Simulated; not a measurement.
Run report: Ir, single-point calculation

The run: single-point calculation of Ir (Fm-3m, 1 atom in the cell). Method and program: DFT, PBE, PAW with the program's default frozen-core files, scalar-relativistic, no spin polarisation.

Its volume is 0.51 times that of the source entry. It belongs to a series of runs on one base structure; here: volume scaled by 0.508, to set the pressure.

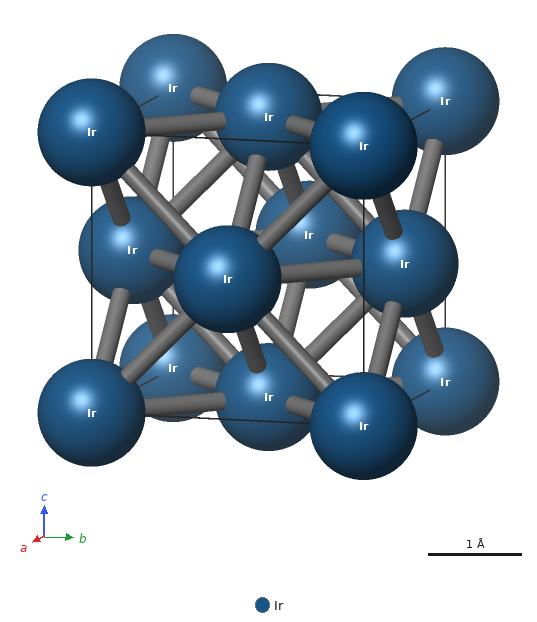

Fig. 1: The structure as given in the input (ball-and-stick view of the cell 4 times as large as that of the calculation, set on its symmetry axes, seen slightly off an axis). An atom can appear more than once, as a periodic image. Near neighbours in the periodic cell (some may lie outside the picture): Ir has 12 Ir at 2.18 Å.

**Input**
```yaml
crystal:
  lattice:
    - [0.0, 1.5444032083, 1.5444032083]
    - [1.5444032083, 0.0, 1.5444032083]
    - [1.5444032083, 1.5444032083, 0.0]
  atoms:
    - { symbol: Ir, position: [0.0, 0.0, 0.0] }
kpoints:
  mp_grid: { grid: [21, 21, 21] }
scf:
  occupations: { method: fermi_dirac, width: 0.08 }
hamiltonian:
  xc: pbe
  pseudopotentials: { kind: paw }
output:
  forces: true
  stress: true
  eigenvalues: true
  write_density: true
  write_potential: true
  elf: true
  volumetric_format: npy
```

Run as:
```bash
dft run input.yaml --threads 1 --pin off --max-ram 3584MiB --backend cpu --events-out ev --progress --plain --runs-dir out
```

**Log**
```
Engine: dft, aarch64-unknown-linux-gnu
Pseudopotentials: kind: paw
Pseudopotential: Ir, paw, valence charge 17, recommended cutoff 420 eV (normal), Ir.paw
Functional definition: PBE
  parameter kappa = 0.804
  parameter beta = 0.06672455060314922
  exchange = pbe_x(kappa = kappa, mu = beta*pi^2/3)
  correlation = pbe_c(beta = beta)
Crystal: 1 atoms, lattice volume = 7.367 Å³
Basis set: ecut = 420 eV, 137 PW (Γ), exchange–correlation on 30×30×30 points (8 copies of the dense FFT grid, shifted against one another)
Bands: 13, of which v1, the nominal top of the filled ones, is band 9 counted from 1 (8 counted from 0)
Symmetry: 48 space group operations
Space group: Fm-3m (ITA 225), of the structure as read, at distance tolerance 1.9e-5 Å
k-points: 286 of 9261
Non-local potential: Ir, projectors of the file, l = 0: 3, l = 1: 2, l = 2: 2, l = 3: 1
PAW form: soft (Blöchl's): semilocal exchange-correlation on the pseudo side does not see the compensation charge
PAW one-centre angular grid: Ir, 590 points (default); XC on 64 Gauss nodes
Initial density: superposition of atomic densities (neutral atoms: chi_scale 0, normalization atom), corrected by the library's trained network
Initial wavefunctions: pseudopotential atomic-orbital guess
Functional: x = pbe(κ = 0.804, μ = 0.2195149727645171), c = pbe(β = 0.06672455060314922)
SCF iter   1: F=—  HF=-11931.161741 eV  |F-HF|=—  |Δ(HF+E_count)|=         —  Δρ=7.65e-1  dr2=2.29e1  ethr=1.77e-3  ⟨swp⟩=5.1  Hψ=22366  notcnv=0
preconditioner: auto → none  [metal: Δε(μ)=0.035 eV  Ē_g=24.839 eV  σ=0.080 eV  W_gap=0.11  n_scr=0 (ndim 8)  ℏωp=41.0 eV  f_vac=0.000  D(μ)=0.43/eV (n_scr^D=0)]
SCF iter   2: F=—  HF=-11921.579875 eV  |F-HF|=—  |Δ(HF+E_count)|=    9.58e0  Δρ=2.43e-1  dr2=1.53e0  ethr=1.77e-3  ⟨swp⟩=3.1  Hψ=11556  notcnv=0  defer=42
SCF iter   3: F=—  HF=-11921.248797 eV  |F-HF|=—  |Δ(HF+E_count)|=   3.31e-1  Δρ=6.41e-2  dr2=8.40e-2  ethr=1.77e-3  ⟨swp⟩=2.3  Hψ=8444  notcnv=0  defer=56
SCF iter   4: F=—  HF=-11921.259702 eV  |F-HF|=—  |Δ(HF+E_count)|=   1.09e-2  Δρ=3.19e-3  dr2=2.46e-4  ethr=4.94e-4  ⟨swp⟩=2.1  Hψ=5287  notcnv=0  defer=67
SCF iter   5: F=—  HF=-11921.259823 eV  |F-HF|=—  |Δ(HF+E_count)|=   1.21e-4  Δρ=4.36e-4  dr2=4.40e-6  ethr=1.45e-6  ⟨swp⟩=2.0  Hψ=5854  notcnv=0  defer=67
SCF iter   6: F=—  HF=-11921.259823 eV  |F-HF|=—  |Δ(HF+E_count)|=   1.87e-7  Δρ=7.37e-5  dr2=1.23e-7  ethr=5.88e-10  ⟨swp⟩=10.8  Hψ=28778  notcnv=0
SCF iter   7: F=-11921.259823 eV  HF=-11921.259823 eV  |F-HF|=2.49e-10  |Δ(HF+E_count)|=   1.27e-8  Δρ=4.56e-6  dr2=4.11e-10  ethr=5.88e-10  ⟨swp⟩=7.2  Hψ=17669  notcnv=0
SCF 1 converged in 7 iterations: F = -11921.259823 eV  dr2 = 4.11e-10
  greatest PAW one-centre occupation: 1.024 electrons in one spin orbital (limit 2), on the Ir atom at site 0 (counted from 0), in its partial waves of l = 1
SCF converged after 7 iterations
Free energy (F): -11921.259823 eV
Harris-Foulkes:  -11921.259823 eV  (|F-HF|=2.49e-10)
Internal energy: -11921.253375 eV  (E = F + TS)
E sigma→0 (E₀):  -11921.256599 eV
Entropy (-TS):   -0.006448 eV (-6.448 meV/atom)
Fermi energy:    54.888648 eV
--- Per-component energies (eV) ---
  E_band       = 332.968287
  E_kinetic    = 687.346845
  E_local      = -302.641798  (includes V_loc(G=0)·N_el)
  E_nonlocal   = 86.333062
  E_hartree    = 214.461106
  E_xc         = -284.066803
  E_vxc        = -321.653818  (∫ρ·V_xc dr)
  E_paw        = -9234.131602  (= ΣΔE_a)
  E_vpaw       = -245.338632  (= ΣTr[D̂ρ^β])
  E_aug_tail   = 0.000047  (compensation charges beyond the density's cutoff)
  E_ewald      = -3088.554232
  E_smearing   = -0.006448  (= −TS)
  E_closure    = -0.000000  (closes the sum)
  Σ components = -11921.259823   (vs F -11921.259823, Δ=0.00e0)
--- Forces (eV/Å), atoms counted from 1 ---
  atom   1  Ir    -0.00000000     0.00000000     0.00000000
  max |Σ_I F_I| component: 2.30e-31 eV/Å
--- Stress (GPa, compression-positive) ---
     1188.084233       0.000000       0.000000
        0.000000    1188.084233      -0.000000
        0.000000      -0.000000    1188.084233
  P = ⅓ Tr σ = 1188.0842 GPa (11880.842 kbar)
--- Band table (eV; the first three rows and the last of 286) ---
  k-point 0: bands = ["-42.0221", "3.9737", "3.9737", "3.9737", "36.5073", "44.7162", "44.7162", "44.7162", "51.8076", "51.8076", "63.8019", "73.7847", "73.7847"]
  k-point 1: bands = ["-41.9990", "3.8041", "3.9546", "3.9546", "36.7485", "44.5708", "44.8242", "44.8242", "51.6820", "51.6820", "64.2272", "73.0557", "74.1855"]
  k-point 2: bands = ["-41.9314", "3.3220", "3.8995", "3.8995", "37.4067", "44.2330", "45.1183", "45.1183", "51.3734", "51.3734", "65.3918", "71.5950", "75.3441"]
  k-point 285: bands = ["-40.5609", "-0.3885", "-0.0863", "1.5331", "39.7447", "43.2620", "44.4491", "49.6263", "59.2511", "69.4486", "70.9504", "72.1554", "77.6874"]
```

**File rho_z.tsv**
```
# z_ang	rho[e/angstrom^3]
# format = dft-planar-average/11
# lattice	0.000000000	1.544403208	1.544403208
# lattice	1.544403208	0.000000000	1.544403208
# lattice	1.544403208	1.544403208	0.000000000
# sites	1
# site	77	0.000000000	0.000000000	0.000000000
0.000000	3.525819e0
0.145608	3.435689e0
0.291215	3.160463e0
0.436823	2.715423e0
0.582431	2.176143e0
0.728039	1.664532e0
0.873646	1.289719e0
1.019254	1.101176e0
1.164862	1.101176e0
1.310470	1.289719e0
1.456077	1.664532e0
1.601685	2.176143e0
1.747293	2.715423e0
1.892901	3.160463e0
2.038508	3.435689e0
```

**File v_z.tsv**
```
# z_ang	v_es[eV]	v_tot[eV]
# format = dft-planar-average/11
# xc	pbe
# density_cutoff_ev	1680
# datasets	Ir=:simpson_from_first_knot:soft
# lattice	0.000000000	1.544403208	1.544403208
# lattice	1.544403208	0.000000000	1.544403208
# lattice	1.544403208	1.544403208	0.000000000
# sites	1
# site	77	0.000000000	0.000000000	0.000000000
0.000000	1.252491e1	-9.215798e0
0.145608	1.335315e1	-8.210988e0
0.291215	1.573030e1	-5.288287e0
0.436823	1.936934e1	-7.289303e-1
0.582431	2.387756e1	4.981873e0
0.728039	2.872573e1	1.109324e1
0.873646	3.313309e1	1.654756e1
1.019254	3.588288e1	1.989022e1
1.164862	3.588288e1	1.989022e1
1.310470	3.313309e1	1.654756e1
1.456077	2.872573e1	1.109324e1
1.601685	2.387756e1	4.981873e0
1.747293	1.936934e1	-7.289303e-1
1.892901	1.573030e1	-5.288287e0
2.038508	1.335315e1	-8.210988e0
```

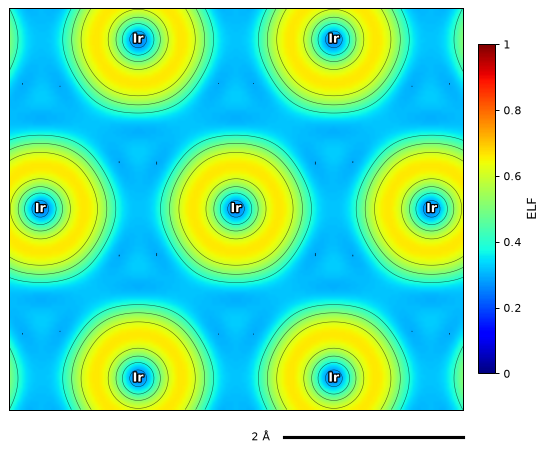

Fig. 2: ELF on the (111) plane of the conventional cell. The section cuts through Ir sites. Ir–Ir (2.18 Å): the ELF is about 0.30 at the midpoint (no localised pair between them). The strong features right at Ir lie inside the PAW spheres (semicore, d or f shells) and say nothing about bonding. Core electrons are frozen (PAW), so the fields are smoothed inside the atomic spheres.

**Key numbers**

| quantity | value |
| --- | --- |
| outcome | converged |
| space group (tolerance 0.01 Å) | Fm-3m (225) |
| electrons treated | 17 |
| free energy | −11921.2598 eV |
| Fermi energy | 54.889 eV |
| pressure | 1188.08 GPa |
| largest force (length of the vector) | under 0.001 eV/Å |
| hardware | 1 thread of Arm Neoverse N1, 24 GiB of memory available, shared host |
| wall time | 4.9 s |
| peak memory | 0.29 GiB |

**Remarks**

Spin–orbit coupling is left out, which matters for Ir. The cell is under a pressure of 1188 GPa at this level, so it is not at its equilibrium volume.
